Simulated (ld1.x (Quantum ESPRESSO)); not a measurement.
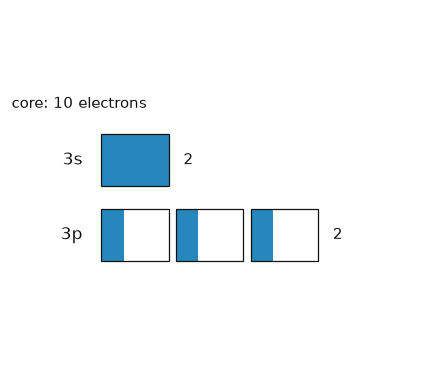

**Figure 1.** The valence shells of the reference configuration: a box for each of the 2l + 1 orbitals, shaded by the share of the shell that is filled, with the electron count at the right.

# Pseudopotential generation, with input and output: S

- system: sulfur (S, Z = 16), core [Ne], reference valence 3s2 3p2 (an ion of charge +2), valence charge 6.
- method: PAW potential, PBEsol, scalar-relativistic, made with ld1.x (Quantum ESPRESSO) 7.5

**The input**
```
 &input
   title='S', zed=16., rel=1, dft='PBESOL', iswitch=3,
   config='[Ne] 3s2 3p2 3d-2',
   nld=3, rlderiv=1.80, eminld=-5.0, emaxld=5.0, deld=0.02
 /
 &inputp
   pseudotype=3, lpaw=.true., tm=.true., lloc=-1, rcloc=1.50,
   nlcc=.true., new_core_ps=.true., rcore=0.85,
   which_augfun='BESSEL', rmatch_augfun=0.70,
   file_pseudopw='S.UPF', file_wfcaegen='ae.wfc', file_wfcncgen='nc.wfc', file_beta='beta', file_chi='chi', file_wfcusgen='us.wfc'
 /
5
3S  1  0   2.00   0.00  0.70  1.00  0.0
3S  1  0   0.00  -2.05  0.70  1.00  0.0
3P  2  1   2.00   0.00  1.45  1.65  0.0
3P  2  1   0.00  -1.65  1.45  1.65  0.0
3D  3  2  -2.00   0.25  1.05  1.35  0.0
 &test
   configts(1)='3s2 3p2'
 /
```

Hardware: 1 CPU thread, shared host.

Launched with:
```bash
ld1.x < S.in > S.out
```

**Output**
```
     Program LD1 v.7.5

     !!!!!!!!!!!!!!!!!!! WARNING !!!!!!!!!!!!!!!!!!!!!!!
     Message from routine ld1_readin:
     US requires at least two energies per channel 3D
     !!!!!!!!!!!!!!!!!!!!!!!!!!!!!!!!!!!!!!!!!!!!!!!!!!!
     --------------------------- All-electron run ----------------------------

     S
     scalar relativistic calculation

     atomic number is 16.00
     dft =PBESOL   lsd =0 sic =0 latt =0  beta=0.20 tr2=1.0E-14
     Exchange-correlation= PBESOL
                           (   1   4  10   8   0   0   0)
     mesh =1151 r(mesh) =  99.72449 a.u. xmin = -7.00 dx = 0.01250
     1 Ry =  13.60569312 eV, c = 137.03599908

     n l     nl                  e(Ry)          e(Ha)          e(eV)
     1 0     1S 1( 2.00)      -178.4683       -89.2342     -2428.1853
     2 0     2S 1( 2.00)       -17.4148        -8.7074      -236.9408
     2 1     2P 1( 6.00)       -13.3836        -6.6918      -182.0928
     3 0     3S 1( 2.00)        -2.8899        -1.4450       -39.3197
     3 1     3P 1( 2.00)        -2.0532        -1.0266       -27.9357

     final scf error:  5.9E-15 reached in  23 iterations

     Etot =    -794.315237 Ry,    -397.157619 Ha,  -10807.209364 eV

     Ekin =     797.299523 Ry,     398.649762 Ha,   10847.812638 eV
     Encl =   -1870.462272 Ry,    -935.231136 Ha,  -25448.935677 eV
     Eh   =     327.072215 Ry,     163.536107 Ha,    4450.044182 eV
     Exc  =     -48.224703 Ry,     -24.112351 Ha,    -656.130506 eV

     normalization and overlap integrals

     s(1S/1S) =  1.000000  <r> =   0.0970  <r2> =    0.0127  r(max) =   0.0633
     s(2S/2S) =  1.000000  <r> =   0.4791  <r2> =    0.2731  r(max) =   0.3877
     s(2P/2P) =  1.000000  <r> =   0.4420  <r2> =    0.2442  r(max) =   0.3254
     s(3S/3S) =  1.000000  <r> =   1.5781  <r2> =    2.8580  r(max) =   1.3701
     s(3P/3P) =  1.000000  <r> =   1.7649  <r2> =    3.6260  r(max) =   1.4954

     ------------------------ End of All-electron run ------------------------

     --------------------- Generating PAW atomic setup --------------------

      Generating local potential from pseudized AE potential:
      Matching radius rcloc =   1.5000

      Local pseudo, rcloc= 1.495 Estimated cut-off energy=    10.32 Ry

      Computing core charge for nlcc:

       r > 0.85 : true rho core
      Core charge pseudized with two Bessel functions
      Integrated core pseudo-charge :   5.21
      Wfc-us  3S rcutus= 1.002  Estimated cut-off energy=   116.90 Ry
      Wfc-us  3S rcutus= 1.002  Estimated cut-off energy=   117.78 Ry
      Wfc-us  3P rcutus= 1.653  Estimated cut-off energy=    27.93 Ry
      Wfc-us  3P rcutus= 1.653  Estimated cut-off energy=    28.76 Ry
      Wfc-us  3D rcutus= 1.353  Estimated cut-off energy=    61.27 Ry

     Required augmentation: BESSEL   radius:    0.700000
     Suggested rho cutoff for augmentation: 198.98 Ry

 %%%%%%%%%%%%%%%%%%%%%%%%%%%%%%%%%%%%%%%%%%%%%%%%%%%%%%%%%%%%%%%%%%%%%%%%%%%%%%
     Error in routine new_paw_hamiltonian (1):
     negative rho
 %%%%%%%%%%%%%%%%%%%%%%%%%%%%%%%%%%%%%%%%%%%%%%%%%%%%%%%%%%%%%%%%%%%%%%%%%%%%%%

     stopping ...
```

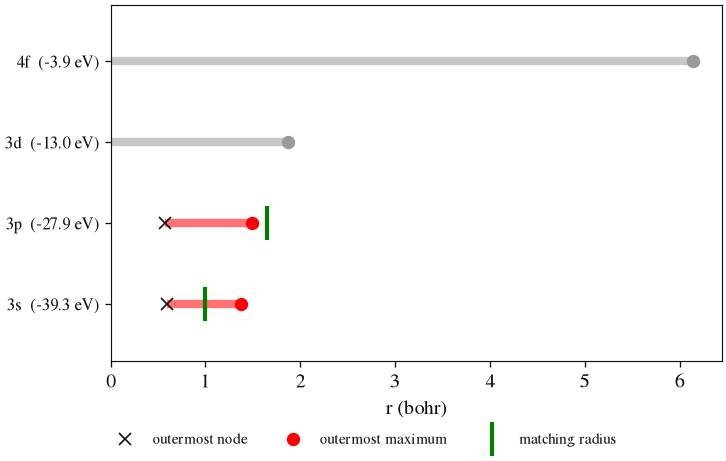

**Figure 2.** Outer shells of the all-electron reference atom: each bar runs from the outermost node (or the nucleus) to the outermost maximum of u(r); the tick is the radius chosen for the pseudo-wave. Shells without a tick have no pseudo-wave of their own. Levels, nodes and maxima are from ld1.x, scalar-relativistic.

- Radii against the shells: 3s: 1.00 bohr, between node and maximum; 3p: 1.65 bohr, outside the maximum.

**What the run reported**

```
quantity                value
 outcome  ended with an error
```

**Diagnosis**

The generator stopped with the message “new_paw_hamiltonian: negative rho”. In words: the spherical valence density built from the smooth waves and the augmentation charge turned negative at some radius.

The calculation behind this lasted 0.1 s of wall time on one thread (processor not recorded).
